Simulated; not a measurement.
**CH4AlCl: molecular dynamics**

Purpose: to follow the molecule's vibrations and see whether its bonds hold. The start is relaxed first. Runs: 150 steps of 0.5 fs under a Nosé-Hoover thermostat at 300 K; 150 steps of 1 fs at constant energy, with velocities drawn for 1000 K.

All numbers below are computed with an electronic-structure code (RKS B3LYP/def2-SVPD).

## Step 1: The system as given

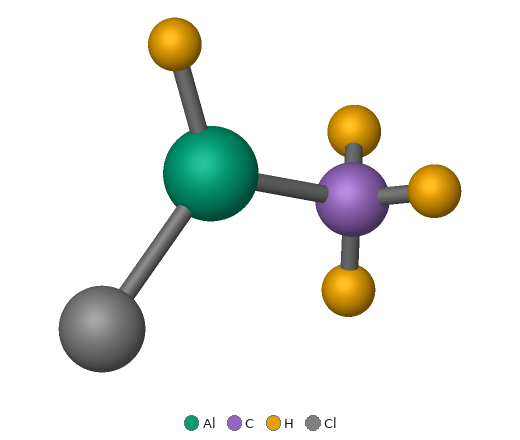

Start, viewed from a chosen angle; aluminium teal, carbon purple, hydrogen amber, chlorine grey.

Coordinates:

```xyz
7

Al    0.0000    0.0000    0.0000
C     0.0000    0.0000    1.9700
H    -0.9996   -0.3092    2.3405
H     0.7676   -0.7111    2.3405
H     0.2320    1.0203    2.3405
H     1.3510    0.0000   -0.7800
Cl   -1.9312    0.0000   -1.1150
```

## Step 2: Preparing the start

Contents of input.yaml:

```yaml
crystal:
  periodic: [false, false, false]
  atoms:
    - { symbol: Al, position_ang: [0.0, 0.0, 0.0] }
    - { symbol: C, position_ang: [0.0, 0.0, 1.97] }
    - { symbol: H, position_ang: [-0.9996, -0.3092, 2.3405] }
    - { symbol: H, position_ang: [0.7676, -0.7111, 2.3405] }
    - { symbol: H, position_ang: [0.232, 1.0203, 2.3405] }
    - { symbol: H, position_ang: [1.351, 0.0, -0.78] }
    - { symbol: Cl, position_ang: [-1.9312, 0.0, -1.115] }
basis:
  gaussian: { orbitals: def2-SVPD }
hamiltonian:
  xc: b3lyp
relax:
  f_tol: 0.02
  max_steps: 40
```

Launch:

```sh
$ dft run input.yaml --threads 2 --pin off --max-ram 3072MiB --backend cpu --events-out ev --progress --plain --runs-dir out
```

Standard output, shortened:

```text
Warning: RAYON_NUM_THREADS=2 ignored (pool sized by the plan → 2); use --threads N
[...]
Functional definition: B3LYP
[...]
1046 factors; integrals over basis functions are off by at most 4.5e-4 eV
[...]
mean field -20218.25660904 eV, -743.0072259556 hartree, gradient 2.4e-5 eV, S^2 0.000000; 0 other end points of the search recorded, 0 dependent functions left out
[...]
reference -20218.25687800 eV, -743.0072358398 hartree; 20, 20 occupied and 83, 83 virtual orbitals, 1046 factors
relax step   1: F+E_penalty+E_count = -20218.25660904 eV  Δ(F+E_penalty+E_count) = +0.000e0 eV  max|allowed force component| = 1.029e0 eV/Å  Δτ_max = 0.0000 Å  (26 SCF iters, accepted)
[...]
relax step   3: F+E_penalty+E_count = -20218.35210918 eV  Δ(F+E_penalty+E_count) = -8.303e-3 eV  max|allowed force component| = 6.245e-2 eV/Å  Δτ_max = 0.0216 Å  (26 SCF iters, accepted)
[...]
relax step   4: F+E_penalty+E_count = -20218.35235886 eV  Δ(F+E_penalty+E_count) = -2.497e-4 eV  max|allowed force component| = 1.612e-2 eV/Å  Δτ_max = 0.0074 Å  (27 SCF iters, accepted)
1046 factors; integrals over basis functions are off by at most 4.0e-4 eV
[...]
mean field -20218.35235886 eV, -743.0107446967 hartree, gradient 5.0e-5 eV, S^2 0.000000; 1 other end points of the search recorded, 0 dependent functions left out
[...]
reference -20218.35262753 eV, -743.0107545702 hartree; 20, 20 occupied and 83, 83 virtual orbitals, 1046 factors
Total energy: -20218.35262753 eV, -743.0107545702 hartree
Atom 0 at     0.012142    -0.005356     0.007340 Å, force     0.006357    -0.000874     0.008188 eV/Å
Atom 1 at    -0.022423    -0.009735     1.955669 Å, force     0.002306    -0.016102    -0.016125 eV/Å
Atom 2 at    -1.001006    -0.301629     2.364840 Å, force    -0.000958     0.001834     0.004309 eV/Å
Atom 3 at     0.742127    -0.689318     2.367432 Å, force    -0.001592     0.004542     0.002430 eV/Å
Atom 4 at     0.211163     0.995450     2.347167 Å, force    -0.000497     0.007988     0.002563 eV/Å
Atom 5 at     1.313858     0.004372    -0.880153 Å, force    -0.002453     0.000644     0.000600 eV/Å
Atom 6 at    -1.836061     0.006216    -1.065796 Å, force    -0.003165     0.001967    -0.001966 eV/Å
Dipole moment:     0.281433    -0.003002     0.328614 e Å
```

Wall time 9.9 s (2 threads of Arm Neoverse V2, shared host); peak memory 0.2 GiB.

Step by step:

```csv
step,energy from step 1 (eV),largest force component (eV/Å)
1,0.0000,1.0291
2,-0.0872,0.3217
3,-0.0955,0.0625
4,-0.0958,0.0161
```

Step 1 is the start.

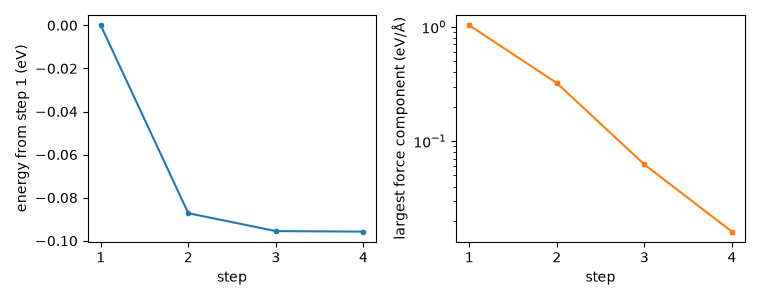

Energy and largest force along the relaxation.

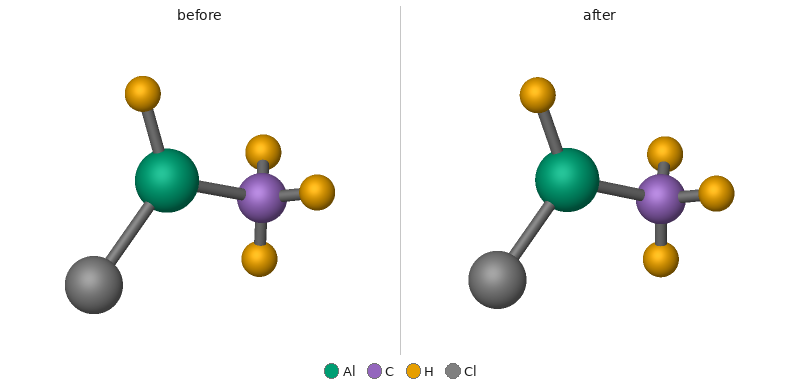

The structure before (left) and after (right), drawn at the same scale.

After: Bond lengths: Al1–C2 1.949 Å, C2–H3 1.100 Å, C2–H4 1.103 Å, C2–H5 1.104 Å, Al1–H6 1.576 Å, Al1–Cl7 2.137 Å. Angles: Al1–C2–H3 112.8°, Al1–C2–H4 111.3°, Al1–C2–H5 110.4°, H3–C2–H4 108.3°, H3–C2–H5 107.3°, H4–C2–H5 106.4°, C2–Al1–H6 125.3°, C2–Al1–Cl7 119.1°, H6–Al1–Cl7 115.6°.

## Step 3: Run 1

150 steps of 0.5 fs under a Nosé-Hoover thermostat at 300 K, from the relaxed start.

Contents of input.yaml:

```yaml
crystal:
  periodic: [false, false, false]
  atoms:
    - { symbol: Al, position_ang: [0.012142, -0.005356, 0.00734] }
    - { symbol: C, position_ang: [-0.022423, -0.009735, 1.955669] }
    - { symbol: H, position_ang: [-1.001006, -0.301629, 2.36484] }
    - { symbol: H, position_ang: [0.742127, -0.689318, 2.367432] }
    - { symbol: H, position_ang: [0.211163, 0.99545, 2.347167] }
    - { symbol: H, position_ang: [1.313858, 0.004372, -0.880153] }
    - { symbol: Cl, position_ang: [-1.836061, 0.006216, -1.065796] }
basis:
  gaussian: { orbitals: def2-SVPD }
hamiltonian:
  xc: b3lyp
md:
  timestep: 0.5
  n_steps: 150
  ensemble: nvt_nose_hoover
  temperature: 300.0
  initial_velocities: maxwell_boltzmann
  seed: 247128
```

Launch:

```sh
$ dft run input.yaml --threads 2 --pin off --max-ram 3072MiB --backend cpu --events-out ev --progress --plain --runs-dir out
```

Standard output, shortened:

```text
Warning: RAYON_NUM_THREADS=2 ignored (pool sized by the plan → 2); use --threads N
[...]
[... 1 set-up line as earlier in the session ...]
[...]
1047 factors; integrals over basis functions are off by at most 4.0e-4 eV
[...]
mean field -20218.35236218 eV, -743.0107448187 hartree, gradient 2.4e-5 eV, S^2 0.000000; 0 other end points of the search recorded, 0 dependent functions left out
[...]
reference -20218.35263107 eV, -743.0107547003 hartree; 20, 20 occupied and 83, 83 virtual orbitals, 1047 factors
md step     0: t =     0.00 fs  T =   300.0 K  F+E_penalty+E_count = -20218.35236218 eV  E_kin = 0.193890 eV  conserved = -20218.15847218 eV  (26 SCF iters)
[...]
md step    19: t =     9.50 fs  T =   118.6 K  F+E_penalty+E_count = -20218.23446548 eV  E_kin = 0.076650 eV  conserved = -20218.15802265 eV  (25 SCF iters)
[...]
md step    38: t =    19.00 fs  T =    88.5 K  F+E_penalty+E_count = -20218.21365942 eV  E_kin = 0.057199 eV  conserved = -20218.15765582 eV  (26 SCF iters)
[...]
md step    57: t =    28.50 fs  T =   198.2 K  F+E_penalty+E_count = -20218.28197156 eV  E_kin = 0.128119 eV  conserved = -20218.15791612 eV  (25 SCF iters)
[...]
md step    74: t =    37.00 fs  T =   150.0 K  F+E_penalty+E_count = -20218.24856240 eV  E_kin = 0.096913 eV  conserved = -20218.15822209 eV  (26 SCF iters)
md step    75: t =    37.50 fs  T =   155.1 K  F+E_penalty+E_count = -20218.25167476 eV  E_kin = 0.100213 eV  conserved = -20218.15821754 eV  (26 SCF iters)
```

## Step 4: The log goes on: dynamics from the start

The log, continued, shortened:

```text
md step    76: t =    38.00 fs  T =   154.6 K  F+E_penalty+E_count = -20218.25110065 eV  E_kin = 0.099903 eV  conserved = -20218.15814286 eV  (26 SCF iters)
[...]
md step    94: t =    47.00 fs  T =   181.5 K  F+E_penalty+E_count = -20218.26424881 eV  E_kin = 0.117332 eV  conserved = -20218.15809281 eV  (26 SCF iters)
[...]
md step   112: t =    56.00 fs  T =   146.3 K  F+E_penalty+E_count = -20218.23604273 eV  E_kin = 0.094578 eV  conserved = -20218.15767595 eV  (25 SCF iters)
[...]
md step   130: t =    65.00 fs  T =   166.3 K  F+E_penalty+E_count = -20218.24478517 eV  E_kin = 0.107465 eV  conserved = -20218.15814822 eV  (26 SCF iters)
[...]
md step   148: t =    74.00 fs  T =   211.4 K  F+E_penalty+E_count = -20218.26400671 eV  E_kin = 0.136634 eV  conserved = -20218.15794684 eV  (27 SCF iters)
[...]
md step   149: t =    74.50 fs  T =   213.5 K  F+E_penalty+E_count = -20218.26497430 eV  E_kin = 0.137959 eV  conserved = -20218.15811277 eV  (25 SCF iters)
[...]
md step   150: t =    75.00 fs  T =   211.0 K  F+E_penalty+E_count = -20218.26298849 eV  E_kin = 0.136382 eV  conserved = -20218.15822919 eV  (26 SCF iters)
Total energy: -20218.26325763 eV, -743.0074702870 hartree
Atom 0 at    -0.005073    -0.038327     0.002307 Å, force     0.679970     0.036346     0.432927 eV/Å
Atom 1 at    -0.005706     0.006766     1.964780 Å, force    -0.336243     0.180800    -0.968326 eV/Å
Atom 2 at    -0.807383    -0.678767     2.291094 Å, force     0.314216     0.131889     0.455739 eV/Å
Atom 3 at     1.001272    -0.220131     2.333279 Å, force    -0.089769    -0.287720     0.252783 eV/Å
Atom 4 at    -0.245035     1.042473     2.252747 Å, force    -0.169124    -0.050415     0.242629 eV/Å
Atom 5 at     1.394748    -0.091851    -0.739727 Å, force    -0.214802    -0.006034    -0.237171 eV/Å
Atom 6 at    -1.830825     0.024501    -1.063292 Å, force    -0.184248    -0.004864    -0.178579 eV/Å
Dipole moment:     0.202445    -0.007337     0.241487 e Å
```

Wall time 4.1 min (2 threads of Arm Neoverse V2, shared host); peak memory 0.2 GiB.

## Step 5: The trajectory

One step in 11; energies are changes from step 0:

```csv
time (fs),T (K),potential energy change (meV/atom),conserved energy change (meV/atom)
0.0,300,0.0,0.00
5.5,146,14.3,0.05
11.0,151,13.8,0.02
16.5,119,16.9,0.05
22.0,187,10.7,0.03
27.5,229,7.1,0.04
33.0,141,15.5,0.05
38.5,150,14.9,0.06
44.0,192,11.4,0.05
49.5,162,14.7,0.08
55.0,166,14.7,0.07
60.5,97,21.5,0.10
66.0,175,14.7,0.09
71.5,244,9.3,0.09
75.0,211,12.8,0.03
```

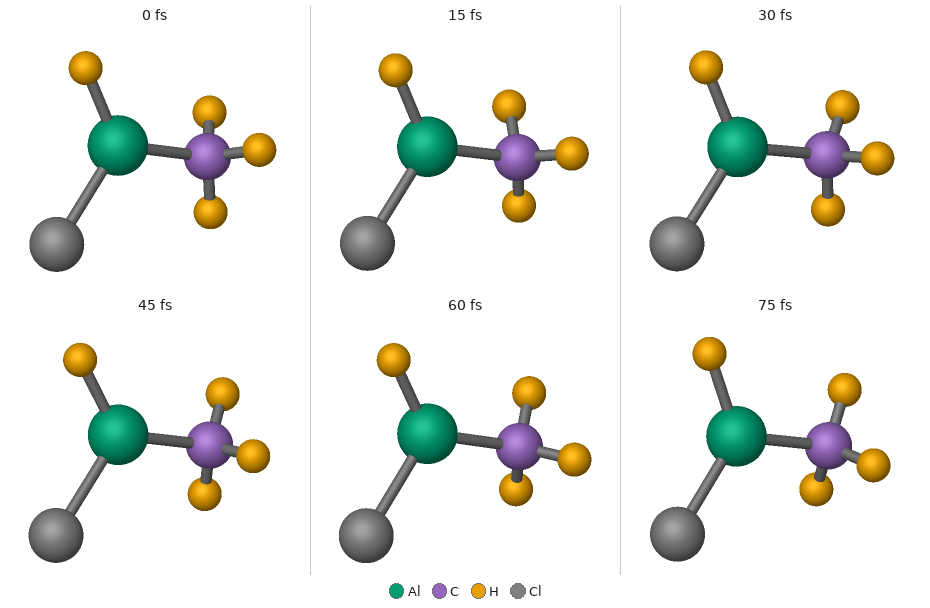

The system at six times, viewed from a chosen angle. Sticks join atoms within a bonding distance in each frame.

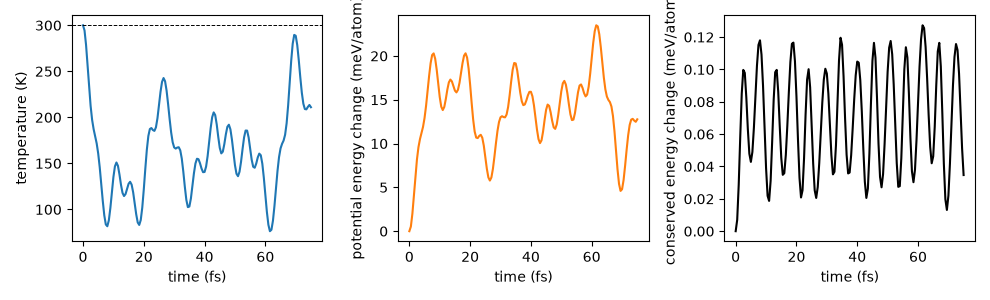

Time series of the run, each on its own scale. The dashed line is the set temperature.

(Continued in part 2 of 2.)
